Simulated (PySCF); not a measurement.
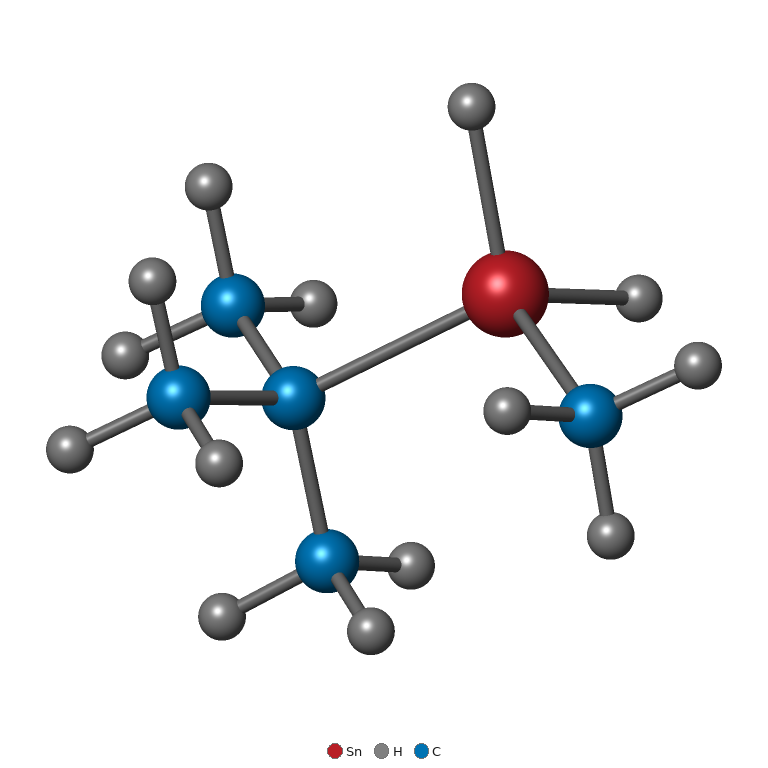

Figure drawn from computed geometries.

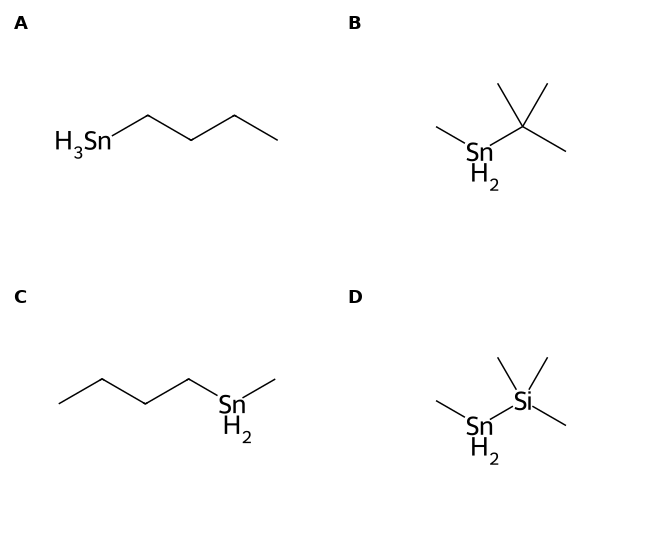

Question: The first picture shows one of the molecules drawn in the second. Which?

Answer: B, `[CH3][SnH2][C](C)(C)C`.

Time and hardware: 4 timed runs behind this (inputs of 17 to 20 atoms) needed 2.1 to 4.7 min of wall time each, on one thread of AMD EPYC or Intel Xeon at 2.5 GHz. The hosts were shared with other jobs, which can slow a run.
